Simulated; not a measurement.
# Run report: Si₃NH₉, geometry relaxation

The run: geometry relaxation of Si₃NH₉. Method and program: r2SCAN/def2-SVP, RKS.

The geometry comes from this level: PBE0-D4/def2-TZVP. Figures and captions count atoms from 1; the log counts them from 0 in places.

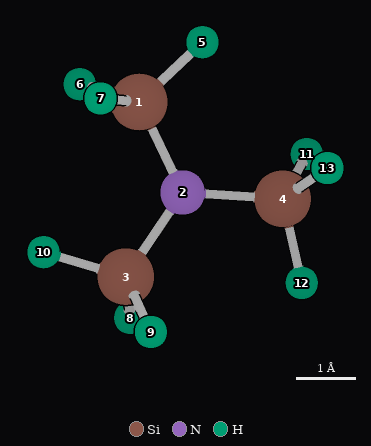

The structure as given in the input (ball-and-stick view, seen at a tilt; atoms are numbered from 1 in the order of the input).

## The input
```yaml
crystal:
  periodic: [false, false, false]
  atoms:
    - symbol: Si
      position_ang: [-0.519450, 1.440730, -0.815850]
    - symbol: N
      position_ang: [-0.000690, -0.000090, 0.000350]
    - symbol: Si
      position_ang: [0.784860, 0.112060, 1.543580]
    - symbol: Si
      position_ang: [-0.265590, -1.552910, -0.727470]
    - symbol: H
      position_ang: [-1.148110, 1.019270, -2.096710]
    - symbol: H
      position_ang: [-1.512750, 2.195720, -0.007190]
    - symbol: H
      position_ang: [0.625850, 2.343510, -1.105390]
    - symbol: H
      position_ang: [0.020170, -0.607680, 2.596110]
    - symbol: H
      position_ang: [2.158120, -0.455830, 1.496860]
    - symbol: H
      position_ang: [0.862760, 1.555850, 1.894200]
    - symbol: H
      position_ang: [-1.713780, -1.813530, -0.940290]
    - symbol: H
      position_ang: [0.285610, -2.575110, 0.202450]
    - symbol: H
      position_ang: [0.422990, -1.661990, -2.040670]
basis:
  gaussian: {orbitals: def2-SVP}
relax: {}
hamiltonian: {xc: {name: r2SCAN}}
```

Run as:
```bash
dft run job.yaml --threads 1 --pin off --max-ram 3480MiB --events-out events.jsonl --progress --plain --runs-dir runs
```

## Log
```
The last accepted step is kept in runs//last_step.txt (removed where the run ends without a failure and the disk answers)
Functional definition: r2SCAN
  name "r2SCAN"
  parameter k0 = 0.174
  parameter k1 = 0.065
  parameter a1 = 4.9479
  exchange = r2scan_x(k0 = k0, k1 = k1, a1 = a1)
  correlation = r2scan_c
1282 factors; their error is unknown
mean field evaluation 1: about -25253.0982 eV, gradient 5.4e1 eV
mean field evaluation 2: about -25235.2926 eV, gradient 9.8e1 eV
mean field evaluation 4: about -25259.0535 eV, gradient 2.1e0 eV
mean field evaluation 8: about -25258.9614 eV, gradient 1.8e-2 eV
mean field -25258.96139447 eV, -928.2497101077 hartree, gradient 4.3e-6 eV, S^2 0.000000; 0 other end points of the search recorded, 0 dependent functions left out
the calculation of the forces begins
reference -25258.96140673 eV, -928.2497105583 hartree; 29, 29 occupied and 84, 84 virtual orbitals, 1282 factors
relax step   1: F+E_penalty+E_count = -25258.96139447 eV  Δ(F+E_penalty+E_count) = +0.000e0 eV  max|allowed force component| = 3.762e-1 eV/Å  Δτ_max = 0.0000 Å  (25 SCF iters, accepted)
these checks for a lower state are left out or cut short: starts, cluster_reference, orbital_swaps, neighbouring_geometries, increment
1282 factors; their error is unknown
mean field evaluation 16: about -25259.0882 eV, gradient 1.1e0 eV
mean field -25258.98133157 eV, -928.2504427827 hartree, gradient 1.4e-5 eV, S^2 0.000000; 0 other end points of the search recorded, 0 dependent functions left out
the calculation of the forces begins
reference -25258.98134388 eV, -928.2504432351 hartree; 29, 29 occupied and 84, 84 virtual orbitals, 1282 factors
relax step   2: F+E_penalty+E_count = -25258.98133157 eV  Δ(F+E_penalty+E_count) = -1.994e-2 eV  max|allowed force component| = 2.512e-1 eV/Å  Δτ_max = 0.0211 Å  (27 SCF iters, accepted)
these checks for a lower state are left out or cut short: starts, cluster_reference, orbital_swaps, neighbouring_geometries, increment
1282 factors; their error is unknown
mean field -25258.98621865 eV, -928.2506223795 hartree, gradient 1.4e-5 eV, S^2 0.000000; 0 other end points of the search recorded, 0 dependent functions left out
the calculation of the forces begins
reference -25258.98623098 eV, -928.2506228327 hartree; 29, 29 occupied and 84, 84 virtual orbitals, 1282 factors
relax step   3: F+E_penalty+E_count = -25258.98621865 eV  Δ(F+E_penalty+E_count) = -4.887e-3 eV  max|allowed force component| = 1.453e-2 eV/Å  Δτ_max = 0.0101 Å  (27 SCF iters, accepted)
these checks for a lower state are left out or cut short: starts, cluster_reference, orbital_swaps, neighbouring_geometries, increment
1282 factors; their error is unknown
mean field evaluation 32: about -25258.9862 eV, gradient 1.5e-5 eV
mean field -25258.98624103 eV, -928.2506232022 hartree, gradient 3.7e-5 eV, S^2 0.000000; 0 other end points of the search recorded, 0 dependent functions left out
the calculation of the forces begins
reference -25258.98625337 eV, -928.2506236554 hartree; 29, 29 occupied and 84, 84 virtual orbitals, 1282 factors
relax step   4: F+E_penalty+E_count = -25258.98624103 eV  Δ(F+E_penalty+E_count) = -2.238e-5 eV  max|allowed force component| = 8.068e-4 eV/Å  Δτ_max = 0.0010 Å  (18 SCF iters, accepted)
```

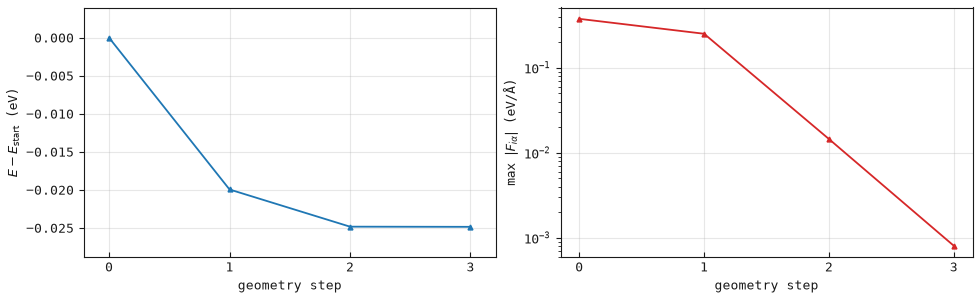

Progress of the relaxation, step by step (the first geometry is step 0 here and step 1 in the log).

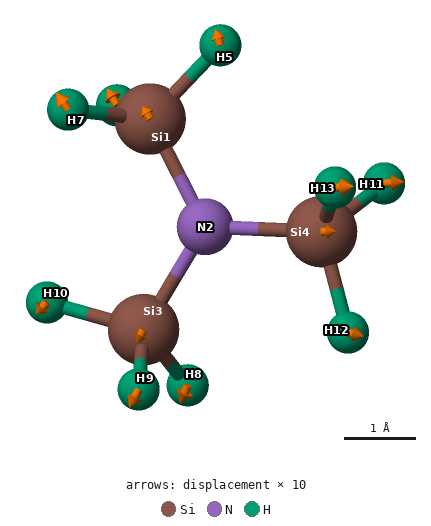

The starting structure with the displacements as orange arrows, magnified 10 times (ball-and-stick view, seen at a tilt). The two geometries are laid on each other by the best rigid fit. The largest moves after the best rigid fit, 0.030 Å, are those of H7, H9 and H13. By element the largest moves are H 0.030 Å, Si 0.022 Å, N 0.001 Å. Among the contacts that change: N2–Si3 1.735 → 1.757 Å, Si1–H5 1.488 → 1.494 Å. The energy falls by 0.025 eV in 3 geometry steps. The largest force component goes from 0.38 to 0.00081 eV/Å. (Atoms are counted from 1 in the order of the input.)

```
1282 factors; their error is unknown
mean field -25258.98624103 eV, -928.2506232022 hartree, gradient 3.7e-5 eV, S^2 0.000000; 1 other end points of the search recorded, 0 dependent functions left out
the calculation of the forces begins
reference -25258.98625337 eV, -928.2506236554 hartree; 29, 29 occupied and 84, 84 virtual orbitals, 1282 factors
Total energy: -25258.98625337 eV, -928.2506236554 hartree
Atom 0 at    -0.525492     1.459521    -0.825047 Å, force    -0.000231     0.000721    -0.000575 eV/Å
Atom 1 at    -0.000246     0.000002     0.000068 Å, force     0.000024     0.000007     0.000059 eV/Å
Atom 2 at     0.794861     0.112124     1.562819 Å, force     0.000427     0.000135     0.000659 eV/Å
Atom 3 at    -0.269498    -1.571632    -0.737755 Å, force     0.000080    -0.000807    -0.000216 eV/Å
Atom 4 at    -1.157002     1.036507    -2.111387 Å, force     0.000068    -0.000244     0.000215 eV/Å
Atom 5 at    -1.524826     2.221269    -0.016186 Å, force     0.000050    -0.000379     0.000253 eV/Å
Atom 6 at     0.622220     2.370240    -1.119274 Å, force     0.000083    -0.000242     0.000148 eV/Å
Atom 7 at     0.029254    -0.609218     2.624282 Å, force    -0.000282    -0.000022    -0.000341 eV/Å
Atom 8 at     2.176065    -0.456880     1.521214 Å, force    -0.000131    -0.000046    -0.000318 eV/Å
Atom 9 at     0.873145     1.561968     1.915266 Å, force    -0.000118    -0.000077    -0.000269 eV/Å
Atom 10 at    -1.724110    -1.838482    -0.952566 Å, force     0.000039     0.000411     0.000109 eV/Å
Atom 11 at     0.283793    -2.598338     0.196138 Å, force    -0.000027     0.000270     0.000160 eV/Å
Atom 12 at     0.421826    -1.687082    -2.057592 Å, force     0.000021     0.000272     0.000116 eV/Å
Dipole moment:    -0.000018     0.000008     0.000005 e Å
```

## Trajectory as extended XYZ (Å, eV, eV/Å), 4 frames, from step=1 to step=4
```
13
Properties=species:S:1:pos:R:3:forces:R:3 step=1 energy=-25258.96139
Si   -0.5194    1.4407   -0.8158   -0.1266   0.3479  -0.1979
N    -0.0007   -0.0001    0.0003    0.0001   0.0009   0.0000
Si    0.7849    0.1121    1.5436    0.1898   0.0292   0.3742
Si   -0.2656   -1.5529   -0.7275   -0.0647  -0.3762  -0.1772
H    -1.1481    1.0193   -2.0967   -0.0545  -0.0186  -0.1087
H    -1.5128    2.1957   -0.0072   -0.0994   0.0898   0.0598
H     0.6259    2.3435   -1.1054    0.0962   0.1037  -0.0408
H     0.0202   -0.6077    2.5961   -0.0576  -0.0620   0.1198
H     2.1581   -0.4558    1.4969    0.1378  -0.0486   0.0198
H     0.8628    1.5558    1.8942    0.0138   0.1139   0.0430
H    -1.7138   -1.8135   -0.9403   -0.1367  -0.0491  -0.0281
H     0.2856   -2.5751    0.2024    0.0406  -0.0956   0.0654
H     0.4230   -1.6620   -2.0407    0.0612  -0.0354  -0.1295
13
Properties=species:S:1:pos:R:3:forces:R:3 step=2 energy=-25258.98133
Si   -0.5223    1.4507   -0.8201   -0.0842   0.2286  -0.1335
N    -0.0005    0.0000    0.0002   -0.0004   0.0009  -0.0001
Si    0.7900    0.1115    1.5534    0.1258   0.0217   0.2475
Si   -0.2679   -1.5621   -0.7333   -0.0403  -0.2512  -0.1136
H    -1.1540    1.0324   -2.1064   -0.0099  -0.0163  -0.0212
H    -1.5211    2.2134   -0.0145   -0.0202   0.0127   0.0226
H     0.6226    2.3617   -1.1155    0.0284   0.0164  -0.0025
H     0.0271   -0.6079    2.6158   -0.0204  -0.0183   0.0183
H     2.1702   -0.4558    1.5142    0.0287  -0.0149  -0.0066
H     0.8703    1.5590    1.9094   -0.0028   0.0281  -0.0015
H    -1.7203   -1.8316   -0.9484   -0.0328   0.0006  -0.0036
H     0.2838   -2.5913    0.1968    0.0124  -0.0121   0.0228
H     0.4222   -1.6800   -2.0517    0.0157   0.0038  -0.0286
13
Properties=species:S:1:pos:R:3:forces:R:3 step=3 energy=-25258.98622
Si   -0.5253    1.4591   -0.8248   -0.0051   0.0136  -0.0082
N    -0.0003    0.0000    0.0001    0.0002  -0.0004   0.0001
Si    0.7946    0.1121    1.5624    0.0074   0.0014   0.0144
Si   -0.2694   -1.5712   -0.7375   -0.0024  -0.0145  -0.0067
H    -1.1569    1.0355   -2.1113    0.0023   0.0032   0.0048
H    -1.5248    2.2207   -0.0155    0.0036  -0.0020  -0.0040
H     0.6229    2.3697   -1.1188   -0.0053  -0.0025   0.0003
H     0.0286   -0.6095    2.6238    0.0038   0.0032  -0.0031
H     2.1760   -0.4571    1.5203   -0.0051   0.0026   0.0017
H     0.8727    1.5624    1.9145    0.0005  -0.0061   0.0000
H    -1.7244   -1.8377   -0.9523    0.0057  -0.0003   0.0005
H     0.2842   -2.5978    0.1969   -0.0027   0.0031  -0.0049
H     0.4221   -1.6861   -2.0576   -0.0027  -0.0011   0.0050
13
Properties=species:S:1:pos:R:3:forces:R:3 step=4 energy=-25258.98624
Si   -0.5255    1.4595   -0.8250   -0.0002   0.0007  -0.0006
N    -0.0002    0.0000    0.0001    0.0000   0.0000   0.0001
Si    0.7949    0.1121    1.5628    0.0004   0.0001   0.0007
Si   -0.2695   -1.5716   -0.7378    0.0001  -0.0008  -0.0002
H    -1.1570    1.0365   -2.1114    0.0001  -0.0002   0.0002
H    -1.5248    2.2213   -0.0162    0.0001  -0.0004   0.0003
H     0.6222    2.3702   -1.1193    0.0001  -0.0002   0.0001
H     0.0293   -0.6092    2.6243   -0.0003   0.0000  -0.0003
H     2.1761   -0.4569    1.5212   -0.0001   0.0000  -0.0003
H     0.8731    1.5620    1.9153   -0.0001  -0.0001  -0.0003
H    -1.7241   -1.8385   -0.9526    0.0000   0.0004   0.0001
H     0.2838   -2.5983    0.1961    0.0000   0.0003   0.0002
H     0.4218   -1.6871   -2.0576    0.0000   0.0003   0.0001
```

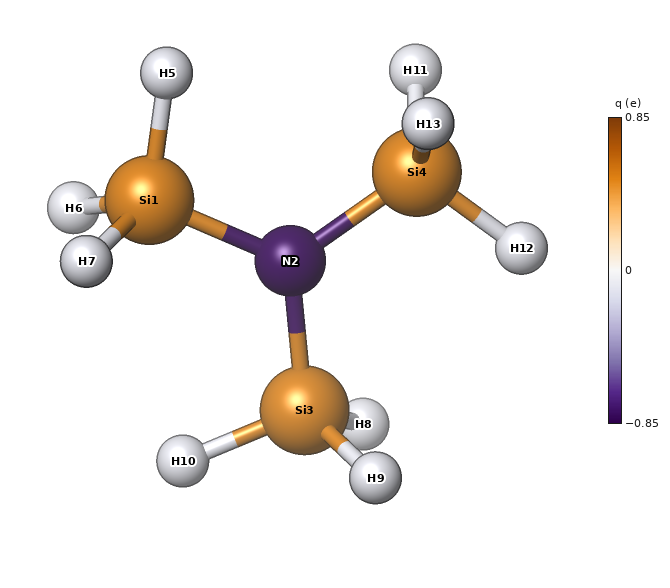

Mulliken charges, as the colour of each atom (ball-and-stick view, seen at a tilt; atoms are numbered from 1 in the order of the input). By element: Si +0.53, N −0.81 and H −0.09 to −0.08 e.

## Key numbers

```csv
quantity,value
outcome,converged
total energy,−928.250624 hartree
basis functions,113
largest force,0.001 eV/Å
SCF solution under orbital rotations,stable
dipole moment,0.00 D
hardware,"1 thread of Arm Neoverse V2, 24 GiB of memory available, shared host"
wall time,37 s
peak memory,0.17 GiB
```
